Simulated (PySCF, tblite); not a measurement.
# CH₃O−: metal-cation adducts, part 2 of 3

tblite 0.8.0 and PySCF 2.14.0. Atoms count from 0. The steps go on from the part before.

### 12 Geometry optimisation with GFN2-xTB

This step treats CH3CaO+, `C[O-].[Ca+2]`.

The job: settings as JSON, then the geometry in Å.

```
{"job": {"kind": "relax", "xc": "GFN2-xTB", "basis": "xTB"}, "charge": 1, "multiplicity": 1}
C      0.060700    -0.010200    -0.016700
O      1.334400    -0.170100    -0.178900
H     -0.282400     0.456000     0.983300
H     -0.469600     0.691100    -0.803800
H     -0.608900    -0.954000    -0.052700
Ca     3.786900    -0.811300    -0.371100
```

What it wrote:

```text
step      E/eV     max force
  0    -209.25266    3.288
  1    -209.42893    1.359
  2    -209.53532    1.377
  3    -209.65667    2.042
  4    -209.77221    1.838
  5    -209.88717    0.935
  6    -209.95111    0.939
  7    -210.05285    1.130
  8    -210.14914    1.529
  9    -210.22672    1.225
 10    -210.29267    0.530
 11    -210.30409    0.429
 12    -210.31288    0.263
 13    -210.32324    0.286
 14    -210.33098    0.381
 15    -210.33764    0.332
 16    -210.34218    0.215
 17    -210.34561    0.214
 18    -210.34774    0.143
 19    -210.34916    0.125
 20    -210.34984    0.077
 21    -210.35027    0.074
 22    -210.35085    0.092
 23    -210.35193    0.156
 24    -210.35345    0.177
 25    -210.35478    0.119
 26    -210.35553    0.084
 27    -210.35601    0.076
 28    -210.35653    0.102
 29    -210.35705    0.094
 30    -210.35731    0.046
 31    -210.35737    0.018
 32    -210.35739    0.012
 33    -210.35740    0.011
 34    -210.35741    0.006
```

Step by step: (not every step is listed)

```csv
step,energy from step 0 (eV),largest force (eV/Å)
0,0.0000,3.2876
1,-0.1763,1.3590
2,-0.2827,1.3768
3,-0.4040,2.0420
4,-0.5196,1.8381
5,-0.6345,0.9345
6,-0.6985,0.9393
7,-0.8002,1.1299
8,-0.8965,1.5295
10,-1.0400,0.5298
12,-1.0602,0.2634
14,-1.0783,0.3807
16,-1.0895,0.2151
18,-1.0951,0.1426
20,-1.0972,0.0768
22,-1.0982,0.0923
24,-1.1008,0.1768
26,-1.1029,0.0842
28,-1.1039,0.1020
29,-1.1044,0.0937
30,-1.1047,0.0459
31,-1.1047,0.0177
32,-1.1047,0.0120
33,-1.1047,0.0108
34,-1.1047,0.0064
```

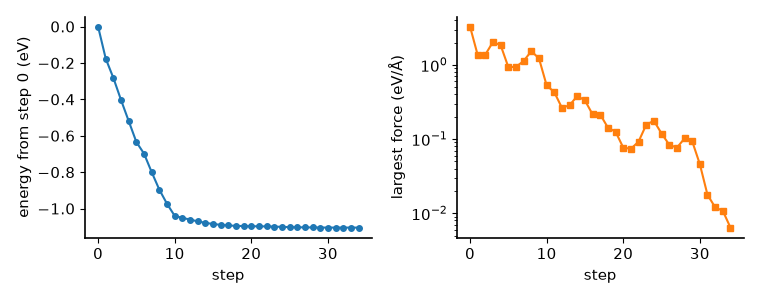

Energy and largest force along the relaxation.

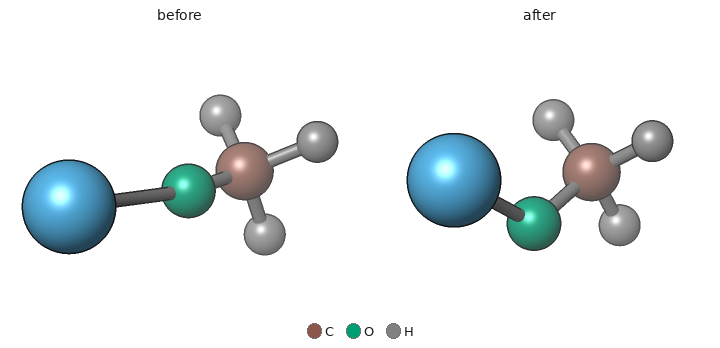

The geometry before (left) and after (right).

Distances of close pairs at the start and the end, largest changes first:

```csv
bond,before (Å),after (Å),change (Å)
O1–Ca5,2.542,2.046,-0.497
C0–O1,1.294,1.378,+0.084
C0–H3,1.180,1.108,-0.073
C0–H4,1.158,1.107,-0.051
C0–H2,1.155,1.107,-0.048
```

The final coordinates are the input of the step that follows.

### 13 Vibrational analysis with GFN2-xTB

The job: settings as JSON, then the geometry in Å.

```
{"job": {"kind": "ir", "xc": "GFN2-xTB", "basis": "xTB"}, "charge": 1, "multiplicity": 1}
C      0.111588    -0.027477    -0.032468
O      1.369487     0.090827    -0.581559
H      0.048119     0.351796     1.005762
H     -0.503992     0.648507    -0.657558
H     -0.321263    -1.040941    -0.139142
Ca     3.117207    -0.821113    -0.034965
```

What it wrote:

```text
mode    cm-1     km/mol
  1     211.7     50.51
  2     221.2     64.30
  3     308.3     18.95
  4    1024.4    133.07
  5    1076.3    118.11
  6    1112.1      0.00
  7    1235.8     53.19
  8    1315.6    165.70
  9    1400.6     24.85
 10    2772.6     13.86
 11    2790.0      0.04
 12    2803.3     33.62
ZPE 97.327  H(298)-E 111.438  G(298)-E 26.884 kJ/mol  S 283.60 J/(mol K)
```

Which atoms move in the most intense modes:

```csv
cm⁻¹,km/mol,atoms
212,50.5,"C0 31 %, O1 29 %, Ca5 21 %"
221,64.3,"H3 37 %, H4 20 %, O1 19 %, H2 19 %"
1024,133.1,"H3 38 %, C0 28 %, O1 20 %"
1076,118.1,"C0 40 %, O1 30 %, H3 18 %"
1236,53.2,"H3 49 %, H2 23 %, H4 23 %"
1316,165.7,"H3 32 %, H4 29 %, H2 29 %"
1401,24.9,"H2 45 %, H4 45 %"
2803,33.6,"H3 54 %, H4 22 %, H2 21 %"
```

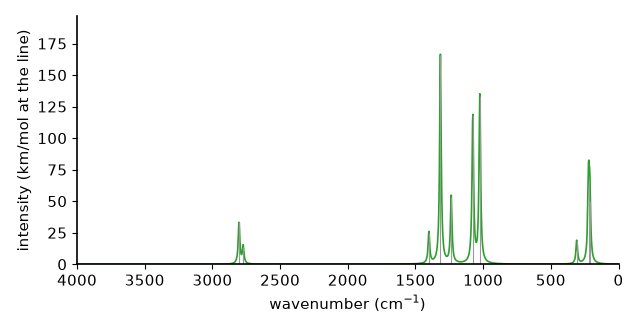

The infrared spectrum from these modes, unscaled. Lines are broadened to a width of 14 cm⁻¹ (Lorentzian).

### 14 Optimising the geometry at PBE0-D3(BJ)/ma-def2-SVP

This step treats CH3CaO+, `C[O-].[Ca+2]`.

Settings changed since step 13:

```diff
@@ -1,2 +1,2 @@
-{"job": {"kind": "ir", "xc": "GFN2-xTB", "basis": "xTB"}, "charge": 1, "multiplicity": 1}
+{"job": {"xc": "PBE0", "basis": "ma-def2-SVP", "d3": "d3bj", "grid": 1, "kind": "geom"}, "charge": 1, "multiplicity": 1}
 C      0.111588    -0.027477    -0.032468
```

What it wrote:

```text
step   0  E = -792.05036130  max force = 0.059820
step   1  E = -792.06329299  max force = 0.028582
step   2  E = -792.06599898  max force = 0.020773
step   3  E = -792.06896728  max force = 0.009856
step   4  E = -792.07251784  max force = 0.018688
step   5  E = -792.07317427  max force = 0.002967
step   6  E = -792.07325949  max force = 0.001258
step   7  E = -792.07326370  max force = 0.000404
optimisation converged
```

It took 9.2 s on 1 thread of Arm Neoverse V2, shared host.

The steps of the relaxation:

```csv
step,energy from step 0 (eV),largest force component (eV/Å)
0,0.0000,3.0761
1,-0.3519,1.4697
2,-0.4255,1.0682
3,-0.5063,0.5068
4,-0.6029,0.9610
5,-0.6208,0.1526
6,-0.6231,0.0647
7,-0.6232,0.0208
```

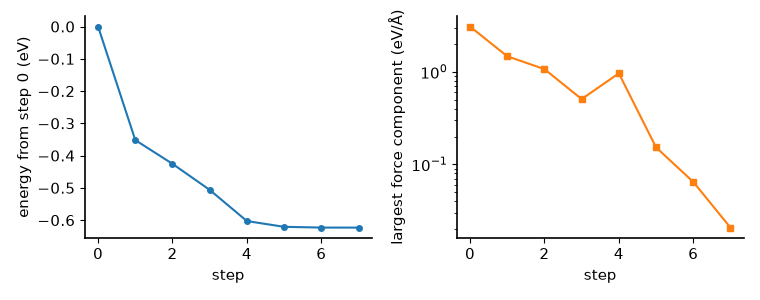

Energy and force, step by step.

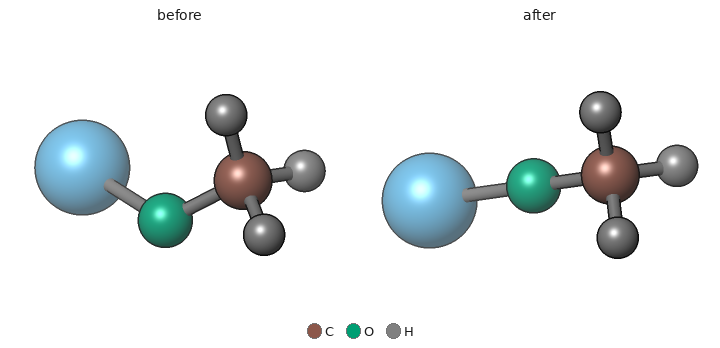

The geometry before (left) and after (right).

Distances of close pairs at the start and the end, largest changes first:

```csv
bond,before (Å),after (Å),change (Å)
O1–Ca5,2.046,1.896,-0.149
C0–O1,1.378,1.398,+0.020
C0–H3,1.108,1.103,-0.005
C0–H2,1.107,1.103,-0.004
C0–H4,1.107,1.103,-0.004
```

The next job starts from the end point, and lists it.

```csv
at the end point,value
point group (found at 0.08 Å tolerance),C3v
"rotational constants (GHz, main isotopes)","157.2, 3.663, 3.663"
```

### 15 Harmonic vibrations (CH₃CaO+): PBE0-D3(BJ)/ma-def2-SVP

The job: settings as JSON, then the geometry in Å.

```
{"job": {"xc": "PBE0", "basis": "ma-def2-SVP", "d3": "d3bj", "grid": 2, "kind": "hessian"}, "charge": 1, "multiplicity": 1}
C      0.062705    -0.047013     0.013214
O      1.429935    -0.252767    -0.192873
H     -0.123989     0.359834     1.020960
H     -0.340579     0.665669    -0.725225
H     -0.494259    -0.993827    -0.083488
Ca     3.284753    -0.531689    -0.472711
```

What it wrote:

```text
coarse grid: 6456 points
cycle   1  E = -791.9063287565  dE =  3.579e-01  |g| = 8.347e-01  |ddm| = 2.794e+00
cycle   2  E = -789.1234871961  dE =  2.783e+00  |g| = 2.967e+00  |ddm| = 3.864e+00
cycle   3  E = -792.0496664900  dE = -2.926e+00  |g| = 1.678e-01  |ddm| = 3.707e+00
cycle   4  E = -792.0582150047  dE = -8.549e-03  |g| = 9.880e-02  |ddm| = 3.909e-01
cycle   5  E = -792.0605398688  dE = -2.325e-03  |g| = 2.107e-02  |ddm| = 1.316e-01
cycle   6  E = -792.0606348418  dE = -9.497e-05  |g| = 5.851e-03  |ddm| = 3.012e-02
cycle   7  E = -792.0606421983  dE = -7.356e-06  |g| = 1.376e-03  |ddm| = 4.055e-03
final grid: 51608 points
cycle   8  E = -792.0732817906  dE = -1.052e-05  |g| = 8.806e-03  |ddm| = 2.255e-02
cycle   9  E = -792.0732469702  dE =  3.482e-05  |g| = 1.611e-02  |ddm| = 1.537e-02
cycle  10  E = -792.0732961310  dE = -4.916e-05  |g| = 1.695e-03  |ddm| = 1.076e-02
cycle  11  E = -792.0732968614  dE = -7.305e-07  |g| = 1.237e-04  |ddm| = 1.526e-03
cycle  12  E = -792.0732968648  dE = -3.331e-09  |g| = 1.737e-05  |ddm| = 1.648e-04
cycle  13  E = -792.0732968648  dE = -7.151e-11  |g| = 5.326e-06  |ddm| = 4.315e-05
converged SCF energy = -792.0732968648

mode    cm-1
  1     199.0
  2     199.1
  3     579.1
  4    1168.8
  5    1168.9
  6    1219.3
  7    1462.5
  8    1470.2
  9    1470.3
 10    3032.9
 11    3130.5
 12    3131.0
ZPE 109.048  H(298)-E 122.552  G(298)-E 42.671 kJ/mol  S 267.92 J/(mol K)
```

Wall time 25 s (1 thread of Arm Neoverse V2, shared host); peak memory 0.95 GiB.

Zero-point energy 109.05 kJ/mol (xTB gave 97.33).

### 16 Single point (CH₃CaO+): PBE0-D3(BJ)/ma-def2-TZVP

Geometry: PBE0-D3(BJ)/ma-def2-SVP.

The job: settings as JSON, then the geometry in Å.

```
{"job": {"kind": "sp", "xc": "PBE0", "basis": "ma-def2-TZVP", "d3": "d3bj", "grid": 2}, "charge": 1, "multiplicity": 1}
C      0.062705    -0.047013     0.013214
O      1.429935    -0.252767    -0.192873
H     -0.123989     0.359834     1.020960
H     -0.340579     0.665669    -0.725225
H     -0.494259    -0.993827    -0.083488
Ca     3.284753    -0.531689    -0.472711
```

What it wrote:

```text
coarse grid: 6456 points
cycle   1  E = -792.1189586394  dE =  3.914e-01  |g| = 9.128e-01  |ddm| = 2.342e+00
cycle   2  E = -789.1170450364  dE =  3.002e+00  |g| = 3.156e+00  |ddm| = 3.765e+00
cycle   3  E = -792.2757929848  dE = -3.159e+00  |g| = 1.995e-01  |ddm| = 3.670e+00
cycle   4  E = -792.2866637724  dE = -1.087e-02  |g| = 1.143e-01  |ddm| = 3.551e-01
cycle   5  E = -792.2894122191  dE = -2.748e-03  |g| = 2.992e-02  |ddm| = 8.008e-02
cycle   6  E = -792.2895736005  dE = -1.614e-04  |g| = 9.271e-03  |ddm| = 1.852e-02
cycle   7  E = -792.2895925041  dE = -1.890e-05  |g| = 1.832e-03  |ddm| = 5.594e-03
cycle   8  E = -792.2895931788  dE = -6.746e-07  |g| = 5.318e-04  |ddm| = 1.515e-03
final grid: 51608 points
cycle   9  E = -792.2826160448  dE = -5.366e-05  |g| = 8.245e-03  |ddm| = 4.774e-02
cycle  10  E = -792.2825950973  dE =  2.095e-05  |g| = 1.371e-02  |ddm| = 8.974e-03
cycle  11  E = -792.2826267585  dE = -3.166e-05  |g| = 2.108e-03  |ddm| = 6.777e-03
cycle  12  E = -792.2826277504  dE = -9.919e-07  |g| = 2.224e-04  |ddm| = 1.460e-03
cycle  13  E = -792.2826277618  dE = -1.137e-08  |g| = 3.922e-05  |ddm| = 1.642e-04
cycle  14  E = -792.2826277621  dE = -2.710e-10  |g| = 8.854e-06  |ddm| = 3.930e-05
converged SCF energy = -792.2826277621
```

Run time: 1.7 s. Hardware: 1 thread of Arm Neoverse V2, shared host.

### 17 Single point (Ca (+2)): PBE0-D3(BJ)/ma-def2-TZVP

Geometry: atom.

The job: settings as JSON, then the geometry in Å.

```
{"job": {"kind": "sp", "xc": "PBE0", "basis": "ma-def2-TZVP", "d3": "d3bj", "grid": 2}, "charge": 2, "multiplicity": 1}
Ca     0.000000     0.000000     0.000000
```

What it wrote:

```text
coarse grid: 2424 points
cycle   1  E = -676.7201537892  dE =  6.223e-01  |g| = 1.033e-01  |ddm| = 1.829e+00
cycle   2  E = -676.7224596058  dE = -2.306e-03  |g| = 4.204e-02  |ddm| = 1.403e-01
cycle   3  E = -676.7227392259  dE = -2.796e-04  |g| = 8.380e-04  |ddm| = 4.580e-02
cycle   4  E = -676.7227393893  dE = -1.635e-07  |g| = 5.643e-05  |ddm| = 1.293e-03
final grid: 13080 points
cycle   5  E = -676.7194536631  dE = -6.537e-07  |g| = 8.047e-04  |ddm| = 3.369e-03
cycle   6  E = -676.7194537489  dE = -8.582e-08  |g| = 3.075e-04  |ddm| = 1.160e-03
cycle   7  E = -676.7194537638  dE = -1.494e-08  |g| = 6.835e-07  |ddm| = 3.253e-04
cycle   8  E = -676.7194537638  dE = -1.251e-12  |g| = 4.346e-08  |ddm| = 7.876e-07
converged SCF energy = -676.7194537638
```

It took 0.12 s on 1 thread of Arm Neoverse V2, shared host.

### 18 Geometry optimisation with GFN2-xTB

This step treats CH3NaO, `C[O-].[Na+]`.

The job: settings as JSON, then the geometry in Å.

```
{"job": {"kind": "relax", "xc": "GFN2-xTB", "basis": "xTB"}, "charge": 0, "multiplicity": 1}
C      0.060700    -0.010200    -0.016700
O      1.334400    -0.170100    -0.178900
H     -0.282400     0.456000     0.983300
H     -0.469600     0.691100    -0.803800
H     -0.608900    -0.954000    -0.052700
Na     3.685600    -0.785200    -0.362600
```

What it wrote:

```text
step      E/eV     max force
  0    -215.28104    3.458
  1    -215.44897    1.020
  2    -215.49498    1.040
  3    -215.55187    1.149
  4    -215.61867    1.360
  5    -215.77041    1.744
  6    -215.86886    1.775
  7    -215.94700    1.035
  8    -215.99649    0.482
  9    -216.00578    0.390
 10    -216.01358    0.219
 11    -216.01612    0.096
 12    -216.01633    0.046
 13    -216.01644    0.031
 14    -216.01653    0.036
 15    -216.01657    0.025
 16    -216.01658    0.013
 17    -216.01659    0.012
 18    -216.01660    0.021
 19    -216.01662    0.030
 20    -216.01665    0.033
 21    -216.01670    0.027
 22    -216.01677    0.036
 23    -216.01690    0.057
 24    -216.01706    0.065
 25    -216.01719    0.044
 26    -216.01725    0.020
 27    -216.01726    0.012
 28    -216.01727    0.011
 29    -216.01728    0.018
 30    -216.01729    0.021
 31    -216.01731    0.017
 32    -216.01732    0.015
 33    -216.01734    0.022
 34    -216.01737    0.034
 35    -216.01743    0.040
 36    -216.01748    0.029
 37    -216.01751    0.015
 38    -216.01753    0.012
 39    -216.01754    0.013
 40    -216.01755    0.009
```

The steps of the relaxation: (not every step is listed)

```csv
step,energy from step 0 (eV),largest force (eV/Å)
0,0.0000,3.4583
1,-0.1679,1.0199
2,-0.2139,1.0399
3,-0.2708,1.1492
4,-0.3376,1.3597
5,-0.4894,1.7437
6,-0.5878,1.7751
7,-0.6660,1.0355
8,-0.7155,0.4818
10,-0.7325,0.2191
12,-0.7353,0.0463
14,-0.7355,0.0360
16,-0.7355,0.0127
18,-0.7356,0.0207
20,-0.7356,0.0326
22,-0.7357,0.0363
24,-0.7360,0.0652
26,-0.7362,0.0199
28,-0.7362,0.0108
30,-0.7363,0.0210
32,-0.7363,0.0153
34,-0.7363,0.0339
35,-0.7364,0.0396
36,-0.7364,0.0286
37,-0.7365,0.0154
38,-0.7365,0.0122
39,-0.7365,0.0125
40,-0.7365,0.0093
```

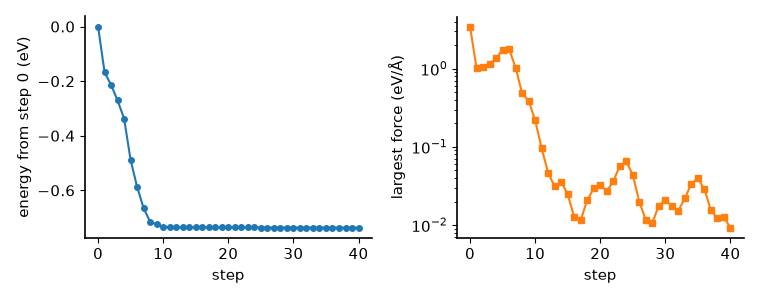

Energy and largest force along the relaxation.

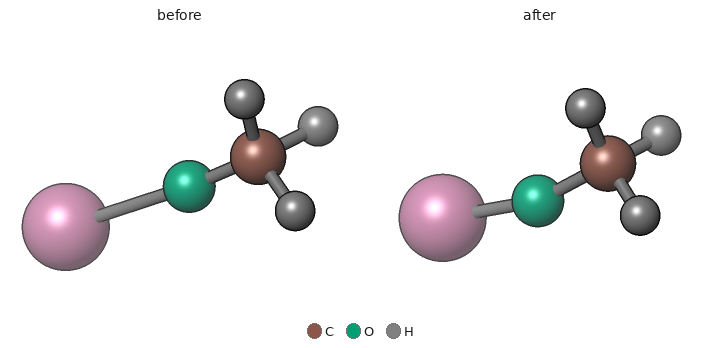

Before and after, at one scale.

Distances of close pairs at the start and the end, largest changes first:

```csv
bond,before (Å),after (Å),change (Å)
O1–Na5,2.437,1.814,-0.623
C0–H3,1.180,1.103,-0.077
C0–O1,1.294,1.371,+0.077
C0–H4,1.158,1.103,-0.055
C0–H2,1.155,1.103,-0.053
```

The final coordinates are the input of the step that follows.

### 19 Infrared spectrum with GFN2-xTB

The job: settings as JSON, then the geometry in Å.

```
{"job": {"kind": "ir", "xc": "GFN2-xTB", "basis": "xTB"}, "charge": 0, "multiplicity": 1}
C      0.082854    -0.019431    -0.027747
O      1.418780    -0.171060    -0.294748
H     -0.099435     0.415121     0.969340
H     -0.376761     0.656094    -0.768460
H     -0.465524    -0.975145    -0.072060
Na     3.159877    -0.677916    -0.237725
```

What it wrote:

```text
mode    cm-1     km/mol
  1      72.0     18.25
  2     123.6     50.47
  3     383.8      3.08
  4    1117.2     40.86
  5    1125.9     22.80
  6    1149.6    146.80
  7    1438.9     58.27
  8    1495.8     31.18
  9    1517.5      4.58
 10    2757.7    121.08
 11    2768.9    176.52
 12    2824.8    252.11
ZPE 100.341  H(298)-E 115.213  G(298)-E 31.013 kJ/mol  S 282.41 J/(mol K)
```

Which atoms move in the most intense modes:

```csv
cm⁻¹,km/mol,atoms
124,50.5,"O1 62 %, C0 11 %, Na5 11 %"
1117,40.9,"C0 43 %, O1 40 %, H3 13 %"
1150,146.8,"H3 34 %, C0 25 %, O1 14 %, H4 14 %"
1439,58.3,"H3 31 %, H2 30 %, H4 30 %"
1496,31.2,"H3 52 %, H2 21 %, H4 21 %"
2758,121.1,"H2 47 %, H4 45 %"
2769,176.5,"H3 56 %, H4 19 %, H2 17 %"
2825,252.1,"H3 38 %, H4 31 %, H2 30 %"
```

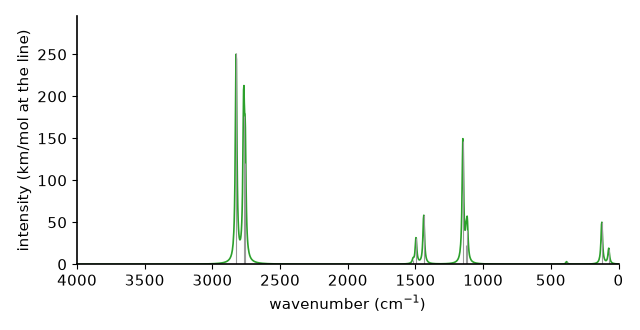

The infrared spectrum from these modes, unscaled. Lines are broadened to a width of 14 cm⁻¹ (Lorentzian).

### 20 Relaxing the molecule at PBE0-D3(BJ)/ma-def2-SVP

This step treats CH₃NaO, `C[O-].[Na+]`.

Settings changed since step 19:

```diff
@@ -1,2 +1,2 @@
-{"job": {"kind": "ir", "xc": "GFN2-xTB", "basis": "xTB"}, "charge": 0, "multiplicity": 1}
+{"job": {"xc": "PBE0", "basis": "ma-def2-SVP", "d3": "d3bj", "grid": 1, "kind": "geom"}, "charge": 0, "multiplicity": 1}
 C      0.082854    -0.019431    -0.027747
```

What it wrote:

```text
step   0  E = -277.04849336  max force = 0.044285
step   1  E = -277.05337372  max force = 0.020341
step   2  E = -277.05533299  max force = 0.006455
step   3  E = -277.05566724  max force = 0.004280
step   4  E = -277.05575549  max force = 0.001441
step   5  E = -277.05577987  max force = 0.000440
step   6  E = -277.05575357  max force = 0.000331
step   7  E = -277.05577191  max force = 0.000228
step   8  E = -277.05575977  max force = 0.000170
step   9  E = -277.05576524  max force = 0.000150
step  10  E = -277.05576852  max force = 0.000135
step  11  E = -277.05577099  max force = 0.000133
optimisation converged
```

Run time: 9.1 s. Hardware: 1 thread of Arm Neoverse V2, shared host.

The steps of the relaxation:

```csv
step,energy from step 0 (eV),largest force component (eV/Å)
0,0.0000,2.2772
1,-0.1328,1.0460
2,-0.1861,0.3319
3,-0.1952,0.2201
4,-0.1976,0.0741
5,-0.1983,0.0226
6,-0.1976,0.0170
7,-0.1981,0.0117
8,-0.1977,0.0087
9,-0.1979,0.0077
10,-0.1980,0.0069
11,-0.1980,0.0068
```

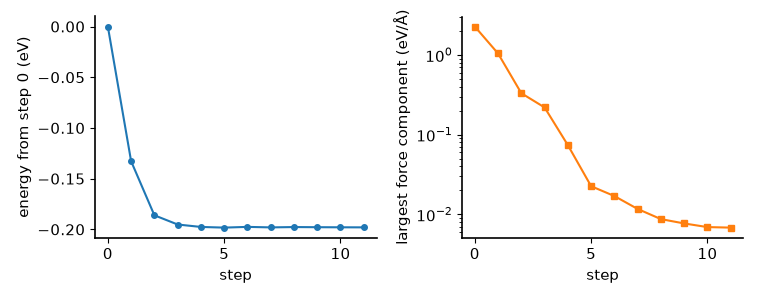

Energy and force, step by step.

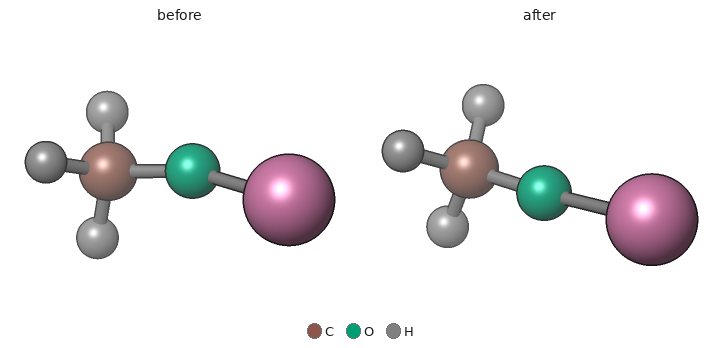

Before and after, at one scale.

Distances of close pairs at the start and the end, largest changes first:

```csv
bond,before (Å),after (Å),change (Å)
O1–Na5,1.814,1.958,+0.144
C0–H3,1.103,1.119,+0.017
C0–H2,1.103,1.119,+0.017
C0–H4,1.103,1.119,+0.016
C0–O1,1.371,1.358,-0.013
```

The final coordinates are the input of the step that follows.

```csv
at the end point,value
"rotational constants (GHz, main isotopes)","157.5, 4.528, 4.526"
dipole moment (D),7.88
```

(Continued in part 3 of 3.)
